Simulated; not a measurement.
## Molecular dynamics of C₃H₁₀NNb (part 2 of 2)

Continued. System: C₃H₁₀NNb. Method: RKS BLYP-d3bjatm/def2-SVP. The geometry comes from this level: PBE0-D4/def2-TZVP.

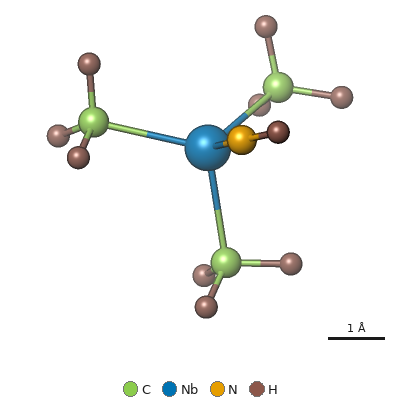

The geometry at step 14 of the log (ball-and-stick view, seen at a tilt).

Trajectory as extended XYZ, continued:
```
15
Properties=species:S:1:pos:R:3:forces:R:3 step=8 time_fs=8.0 energy=-6308.45866 temperature=313.6
C    -1.9728    0.5459    0.3529    0.1625  -1.0248   0.1960
Nb    0.0769    0.1382   -0.1846   -0.8823  -0.1095   0.9494
C     1.3114    0.6332    1.4786    0.5200  -1.4741  -0.2746
C     0.3004   -1.8379   -0.9698    1.2575   0.5370  -0.0429
N     0.4257    1.2722   -1.4744    0.4400   0.6474  -0.6778
H    -2.6736    0.5429   -0.4943   -0.3482  -0.2522  -0.0382
H    -2.2644   -0.1220    1.2134   -0.1292   0.0271  -0.5479
H    -1.9670    1.5432    0.7535    0.0089   1.3130   0.4327
H     1.2920    1.6572    1.7804   -0.2380   1.2736   0.6868
H     0.9871   -0.0964    2.2678    0.0546   0.3854   0.0917
H     2.3672    0.4055    1.2324    0.2056  -0.1282  -0.0008
H    -0.0109   -2.6310   -0.2438    0.0508   0.0933  -0.5857
H     1.3999   -1.8575   -1.2699   -0.8088  -0.4961   0.1792
H    -0.2930   -1.6555   -1.8835   -0.2554  -0.7671  -0.1789
H     0.7001    2.0711   -2.0514   -0.0379  -0.0247  -0.1890
15
Properties=species:S:1:pos:R:3:forces:R:3 step=9 time_fs=9.0 energy=-6308.41625 temperature=291.0
C    -1.9696    0.5461    0.3586    0.4136  -1.3658   0.0221
Nb    0.0793    0.1366   -0.1857   -0.8881   0.1753   0.7415
C     1.3023    0.6381    1.4830    0.3108  -1.6003  -0.5080
C     0.2960   -1.8382   -0.9680    1.2845   0.5574   0.2913
N     0.4224    1.2774   -1.4819    0.2490   0.0166  -0.1421
H    -2.6751    0.5530   -0.4707   -0.5489  -0.2168  -0.3402
H    -2.2636   -0.1220    1.2036   -0.1752  -0.1403  -0.2796
H    -1.9423    1.5286    0.7602    0.0345   1.7844   0.6411
H     1.2857    1.6507    1.7871   -0.2256   1.6895   0.7641
H     0.9653   -0.0767    2.2640   -0.0454   0.1336   0.3169
H     2.3471    0.3980    1.2466    0.5143  -0.1824  -0.0641
H    -0.0238   -2.6378   -0.2669   -0.0025  -0.0529  -0.3808
H     1.3837   -1.8605   -1.2625   -0.4771  -0.5074   0.0754
H    -0.2879   -1.6431   -1.8657   -0.5400  -0.6661  -0.6584
H     0.6945    2.0808   -2.0332    0.0962   0.3754  -0.4792
15
Properties=species:S:1:pos:R:3:forces:R:3 step=10 time_fs=10.0 energy=-6308.43237 temperature=299.9
C    -1.9661    0.5452    0.3643    0.5618  -0.9968  -0.0863
Nb    0.0816    0.1351   -0.1866   -0.9012   0.4686   0.5256
C     1.2935    0.6418    1.4870    0.2094  -1.0348  -0.5352
C     0.2926   -1.8379   -0.9660    1.0120   0.6083   0.4578
N     0.4193    1.2826   -1.4896    0.1273  -0.4259   0.2368
H    -2.6818    0.5612   -0.4504   -0.6132  -0.1508  -0.4819
H    -2.2644   -0.1233    1.1910   -0.2304  -0.3283   0.0480
H    -1.9174    1.5311    0.7730    0.0339   1.5319   0.5635
H     1.2772    1.6603    1.8011   -0.1779   1.3644   0.6051
H     0.9430   -0.0558    2.2632   -0.1438  -0.1131   0.5265
H     2.3320    0.3888    1.2602    0.6817  -0.1939  -0.0800
H    -0.0367   -2.6451   -0.2935   -0.0721  -0.2326  -0.1388
H     1.3629   -1.8684   -1.2544    0.0341  -0.5146  -0.0855
H    -0.2879   -1.6370   -1.8542   -0.6853  -0.5679  -0.9425
H     0.6898    2.0941   -2.0195    0.1638   0.5857  -0.6131
15
Properties=species:S:1:pos:R:3:forces:R:3 step=11 time_fs=11.0 energy=-6308.48765 temperature=330.3
C    -1.9621    0.5434    0.3700    0.5595  -0.1450  -0.1448
Nb    0.0838    0.1336   -0.1875   -0.9225   0.7526   0.3179
C     1.2849    0.6447    1.4905    0.2506  -0.1101  -0.3465
C     0.2900   -1.8372   -0.9636    0.4604   0.6640   0.3710
N     0.4163    1.2875   -1.4971    0.1213  -0.5252   0.3760
H    -2.6943    0.5678   -0.4346   -0.4913  -0.0695  -0.4151
H    -2.2675   -0.1278    1.1789   -0.2662  -0.4665   0.3393
H    -1.8921    1.5482    0.7913   -0.0244   0.7275   0.2615
H     1.2669    1.6830    1.8209   -0.1048   0.5314   0.2760
H     0.9194   -0.0359    2.2675   -0.1965  -0.2702   0.6319
H     2.3234    0.3777    1.2730    0.6385  -0.1457  -0.0370
H    -0.0503   -2.6546   -0.3215   -0.1298  -0.3767   0.0751
H     1.3424   -1.8812   -1.2472    0.5949  -0.5208  -0.2700
H    -0.2946   -1.6364   -1.8518   -0.6115  -0.5120  -0.9126
H     0.6866    2.1131   -2.0117    0.1219   0.4662  -0.5228
15
Properties=species:S:1:pos:R:3:forces:R:3 step=12 time_fs=12.0 energy=-6308.51717 temperature=347.4
C    -1.9577    0.5416    0.3755    0.3885   0.6924  -0.1779
Nb    0.0859    0.1322   -0.1884   -0.9467   1.0177   0.1263
C     1.2764    0.6475    1.4937    0.3930   0.6717  -0.0071
C     0.2878   -1.8359   -0.9609   -0.1624   0.6422   0.0644
N     0.4133    1.2921   -1.5043    0.2056  -0.3373   0.3381
H    -2.7116    0.5738   -0.4228   -0.2152   0.0082  -0.1900
H    -2.2730   -0.1368    1.1700   -0.2465  -0.4782   0.4902
H    -1.8670    1.5723    0.8120   -0.1261  -0.1871  -0.0863
H     1.2557    1.7108    1.8434   -0.0218  -0.3537  -0.0823
H     0.8939   -0.0186    2.2779   -0.1670  -0.2836   0.5668
H     2.3209    0.3652    1.2855    0.4022  -0.0441   0.0510
H    -0.0652   -2.6677   -0.3488   -0.1427  -0.4096   0.2040
H     1.3277   -1.8990   -1.2425    0.9852  -0.5206  -0.4170
H    -0.3070   -1.6407   -1.8580   -0.3418  -0.4962  -0.6062
H     0.6846    2.1364   -2.0090   -0.0042   0.0783  -0.2741
15
Properties=species:S:1:pos:R:3:forces:R:3 step=13 time_fs=13.0 energy=-6308.49773 temperature=337.1
C    -1.9529    0.5403    0.3809    0.0859   1.1823  -0.1544
Nb    0.0880    0.1308   -0.1892   -0.9655   1.2608  -0.0492
C     1.2683    0.6508    1.4970    0.5511   1.0596   0.4036
C     0.2855   -1.8342   -0.9582   -0.5637   0.4482  -0.3532
N     0.4105    1.2964   -1.5113    0.3089  -0.0674   0.2648
H    -2.7310    0.5799   -0.4129    0.1212   0.0700   0.0831
H    -2.2810   -0.1503    1.1658   -0.1501  -0.3295   0.4513
H    -1.8431    1.5947    0.8319   -0.2346  -0.8975  -0.3509
H     1.2443    1.7352    1.8650    0.0574  -0.9957  -0.3695
H     0.8668   -0.0040    2.2936   -0.0538  -0.1698   0.3369
H     2.3223    0.3523    1.2984    0.0662   0.0835   0.1532
H    -0.0814   -2.6848   -0.3741   -0.0914  -0.2914   0.2311
H     1.3223   -1.9218   -1.2418    0.9985  -0.4927  -0.4623
H    -0.3228   -1.6497   -1.8701    0.0152  -0.4859  -0.1806
H     0.6826    2.1606   -2.0088   -0.1455  -0.3743  -0.0037
15
Properties=species:S:1:pos:R:3:forces:R:3 step=14 time_fs=14.0 energy=-6308.45210 temperature=311.4
C    -1.9481    0.5400    0.3861   -0.2636   1.2687  -0.0543
Nb    0.0899    0.1296   -0.1901   -0.9719   1.4811  -0.2119
C     1.2606    0.6550    1.5006    0.6540   1.0714   0.7988
C     0.2827   -1.8320   -0.9557   -0.5994   0.0504  -0.7778
N     0.4079    1.3007   -1.5181    0.3689   0.0910   0.2710
H    -2.7491    0.5867   -0.4021    0.4198   0.1130   0.3025
H    -2.2904   -0.1670    1.1660    0.0103  -0.0604   0.2643
H    -1.8215    1.6084    0.8485   -0.3221  -1.3019  -0.4911
H     1.2334    1.7501    1.8832    0.1243  -1.3071  -0.5484
H     0.8392    0.0089    2.3126    0.1059  -0.0014   0.0190
H     2.3243    0.3402    1.3129   -0.2565   0.2043   0.2391
H    -0.0986   -2.7047   -0.3973    0.0155  -0.0476   0.1899
H     1.3265   -1.9493   -1.2455    0.6122  -0.4107  -0.3869
H    -0.3384   -1.6634   -1.8839    0.3449  -0.4482   0.2061
H     0.6792    2.1812   -2.0087   -0.2422  -0.7024   0.1796
15
Properties=species:S:1:pos:R:3:forces:R:3 step=15 time_fs=15.0 energy=-6308.41263 temperature=288.9
C    -1.9435    0.5407    0.3914   -0.5667   1.0401   0.0846
Nb    0.0917    0.1286   -0.1909   -0.9628   1.6777  -0.3650
C     1.2534    0.6600    1.5048    0.6712   0.8101   1.0908
C     0.2794   -1.8298   -0.9538   -0.3547  -0.4894  -1.1354
N     0.4056    1.3050   -1.5247    0.3556   0.0333   0.4087
H    -2.7633    0.5945   -0.3885    0.6137   0.1400   0.4092
H    -2.2997   -0.1843    1.1686    0.1939   0.2397   0.0272
H    -1.8029    1.6097    0.8603   -0.3731  -1.4004  -0.5063
H     1.2237    1.7525    1.8961    0.1744  -1.2881  -0.6119
H     0.8125    0.0219    2.3318    0.2603   0.1438  -0.2888
H     2.3239    0.3300    1.3296   -0.4816   0.2918   0.2901
H    -0.1155   -2.7250   -0.4186    0.1445   0.2457   0.1380
H     1.3366   -1.9808   -1.2530    0.0151  -0.2694  -0.2312
H    -0.3507   -1.6814   -1.8958    0.5762  -0.3712   0.4622
H     0.6734    2.1950   -2.0068   -0.2660  -0.8037   0.2278
15
Properties=species:S:1:pos:R:3:forces:R:3 step=16 time_fs=16.0 energy=-6308.39911 temperature=280.9
C    -1.9394    0.5422    0.3967   -0.7559   0.5885   0.1946
Nb    0.0935    0.1277   -0.1918   -0.9386   1.8481  -0.5098
C     1.2467    0.6657    1.5099    0.6016   0.3445   1.2082
C     0.2759   -1.8281   -0.9529   -0.0026  -1.0540  -1.3780
N     0.4034    1.3094   -1.5311    0.2661  -0.2661   0.6800
H    -2.7716    0.6037   -0.3709    0.6698   0.1559   0.3821
H    -2.3071   -0.1993    1.1716    0.3561   0.4837  -0.1695
H    -1.7879    1.5976    0.8674   -0.3763  -1.2033  -0.3976
H     1.2157    1.7426    1.9031    0.2045  -0.9444  -0.5558
H     0.7884    0.0362    2.3482    0.3679   0.2173  -0.5121
H     2.3188    0.3227    1.3491   -0.5643   0.3299   0.3004
H    -0.1311   -2.7430   -0.4386    0.2565   0.5036   0.1238
H     1.3468   -2.0148   -1.2627   -0.5524  -0.0920  -0.0580
H    -0.3575   -1.7029   -1.9032    0.6813  -0.2589   0.5541
H     0.6651    2.2012   -2.0028   -0.2137  -0.6528   0.1375
15
Properties=species:S:1:pos:R:3:forces:R:3 step=17 time_fs=17.0 energy=-6308.40436 temperature=283.0
C    -1.9358    0.5443    0.4021   -0.8013  -0.0382   0.2142
Nb    0.0951    0.1271   -0.1928   -0.9027   1.9878  -0.6447
C     1.2406    0.6716    1.5159    0.4576  -0.2923   1.1098
C     0.2723   -1.8271   -0.9531    0.3386  -1.5287  -1.4778
N     0.4015    1.3136   -1.5370    0.1190  -0.7635   1.0487
H    -2.7735    0.6144   -0.3497    0.5789   0.1660   0.2247
H    -2.3111   -0.2097    1.1729    0.4644   0.6160  -0.2728
H    -1.7765    1.5740    0.8706   -0.3203  -0.7104  -0.1590
H     1.2096    1.7236    1.9049    0.2128  -0.2862  -0.3792
H     0.7677    0.0526    2.3598    0.4049   0.2023  -0.6115
H     2.3083    0.3184    1.3715   -0.4902   0.3105   0.2730
H    -0.1443   -2.7561   -0.4575    0.3213   0.6636   0.1717
H     1.3517   -2.0498   -1.2729   -0.9358   0.0859   0.0864
H    -0.3578   -1.7269   -1.9053    0.6555  -0.1229   0.4779
H     0.6548    2.2011   -1.9975   -0.1025  -0.2898  -0.0615
15
Properties=species:S:1:pos:R:3:forces:R:3 step=18 time_fs=18.0 energy=-6308.39644 temperature=277.7
C    -1.9329    0.5462    0.4077   -0.7056  -0.7872   0.1069
Nb    0.0967    0.1266   -0.1938   -0.8603   2.0909  -0.7651
C     1.2348    0.6773    1.5229    0.2593  -1.0155   0.8071
C     0.2690   -1.8274   -0.9544    0.6205  -1.8313  -1.4252
N     0.3997    1.3173   -1.5421   -0.0431  -1.3276   1.4349
H    -2.7699    0.6266   -0.3262    0.3554   0.1756  -0.0381
H    -2.3107   -0.2142    1.1716    0.5004   0.6111  -0.2626
H    -1.7681    1.5435    0.8723   -0.1999   0.0420   0.2002
H     1.2056    1.7018    1.9030    0.2009   0.5960  -0.1124
H     0.7509    0.0710    2.3654    0.3616   0.1029  -0.5728
H     2.2932    0.3172    1.3965   -0.2687   0.2339   0.2172
H    -0.1544   -2.7630   -0.4747    0.3219   0.6942   0.2843
H     1.3477   -2.0840   -1.2823   -1.0772   0.2326   0.1791
H    -0.3518   -1.7522   -1.9028    0.5070   0.0220   0.2460
H     0.6435    2.1983   -1.9927    0.0276   0.1604  -0.2996
15
Properties=species:S:1:pos:R:3:forces:R:3 step=19 time_fs=19.0 energy=-6308.35853 temperature=256.8
C    -1.9306    0.5476    0.4134   -0.4909  -1.4887  -0.1115
Nb    0.0981    0.1264   -0.1950   -0.8172   2.1510  -0.8640
C     1.2292    0.6823    1.5305    0.0399  -1.5774   0.3961
C     0.2662   -1.8292   -0.9569    0.8145  -1.9152  -1.2344
N     0.3978    1.3200   -1.5463   -0.1585  -1.7419   1.7195
H    -2.7628    0.6406   -0.3032    0.0495   0.1881  -0.3513
H    -2.3055   -0.2128    1.1678    0.4558   0.4635  -0.1379
H    -1.7617    1.5134    0.8759   -0.0372   0.8817   0.6066
H     1.2034    1.6858    1.9000    0.1780   1.4256   0.1440
H     0.7376    0.0904    2.3656    0.2391  -0.0637  -0.4008
H     2.2754    0.3182    1.4236    0.0614   0.1127   0.1474
H    -0.1614   -2.7631   -0.4892    0.2539   0.5926   0.4494
H     1.3334   -2.1159   -1.2900   -0.9674   0.3228   0.2107
H    -0.3410   -1.7772   -1.8980    0.2609   0.1593  -0.1041
H     0.6324    2.1970   -1.9908    0.1181   0.4896  -0.4698
15
Properties=species:S:1:pos:R:3:forces:R:3 step=20 time_fs=20.0 energy=-6308.32607 temperature=239.7
C    -1.9286    0.5477    0.4191   -0.1920  -1.8046  -0.3498
Nb    0.0995    0.1263   -0.1962   -0.7780   2.1630  -0.9343
C     1.2236    0.6859    1.5385   -0.1422  -1.6178   0.0395
C     0.2641   -1.8325   -0.9604    0.8669  -1.7707  -0.9595
N     0.3958    1.3216   -1.5493   -0.1785  -1.8095   1.7992
H    -2.7553    0.6564   -0.2835   -0.2434   0.2008  -0.6234
H    -2.2959   -0.2070    1.1626    0.3333   0.1880   0.0861
H    -1.7556    1.4918    0.8853    0.1020   1.4556   0.8901
H     1.2030    1.6833    1.8984    0.1560   1.7823   0.2418
H     0.7265    0.1091    2.3620    0.0530  -0.2661  -0.1235
H     2.2583    0.3203    1.4522    0.4187  -0.0225   0.0813
H    -0.1660   -2.7576   -0.4994    0.1257   0.3853   0.6425
H     1.3098   -2.1448   -1.2956   -0.6152   0.3361   0.1765
H    -0.3276   -1.8007   -1.8942   -0.0288   0.2722  -0.4884
H     0.6225    2.2003   -1.9934    0.1227   0.5079  -0.4781
```

The run was set up as follows.

Input:
```yaml
crystal:
  periodic: [false, false, false]
  atoms:
    - {symbol: C, position_ang: [-2.005381, 0.557101, 0.315288]}
    - {symbol: Nb, position_ang: [0.054570, 0.148889, -0.172086]}
    - {symbol: C, position_ang: [1.405939, 0.589966, 1.448677]}
    - {symbol: C, position_ang: [0.348929, -1.820342, -0.998623]}
    - {symbol: N, position_ang: [0.466554, 1.260077, -1.444508]}
    - {symbol: H, position_ang: [-2.664983, 0.393629, -0.543283]}
    - {symbol: H, position_ang: [-2.321550, -0.115516, 1.125562]}
    - {symbol: H, position_ang: [-2.148467, 1.589465, 0.650417]}
    - {symbol: H, position_ang: [1.291974, 1.619557, 1.803551]}
    - {symbol: H, position_ang: [1.193231, -0.088996, 2.287019]}
    - {symbol: H, position_ang: [2.452075, 0.455334, 1.154887]}
    - {symbol: H, position_ang: [0.093941, -2.570394, -0.236174]}
    - {symbol: H, position_ang: [1.388388, -1.980574, -1.303257]}
    - {symbol: H, position_ang: [-0.283132, -1.993444, -1.875578]}
    - {symbol: H, position_ang: [0.706012, 1.904449, -2.182691]}
basis:
  gaussian: {orbitals: def2-SVP}
hamiltonian: {xc: {name: BLYP}, dispersion: d3bjatm}
md: {timestep: 1 fs, n_steps: 20, ensemble: nvt_nose_hoover, temperature: 500, initial_velocities: maxwell_boltzmann, seed: 231}
```

Command:
```bash
dft run in.yaml --threads 4 --pin off --events-out ev --progress --plain --max-ram 11315MiB
```

Results in brief:

```tsv
quantity	value
outcome	finished
mean temperature over the second half	296 K
trajectory	20 steps, 20 fs
ensemble	nvt_nose_hoover
temperature in the input	500 K
time step	1 fs
potential energy (last step)	−6308.3266 eV
mean-field energy (last step)	−6307.6061 eV
dispersion energy (last step)	−0.7205 eV
SCF solution under orbital rotations (last step)	stable
largest force (length of the vector) (last step)	2.558 eV/Å
dipole moment (last step)	1.03 D
hardware	4 threads of AMD EPYC, 31 GiB of memory available, shared host
wall time	39 s (CPU time 2.4 min)
peak memory	0.21 GiB
```

Remarks:

So short a trajectory is not equilibrated. The mean temperature stays far from the 500 K of the thermostat over the second half: the run isn't equilibrated.
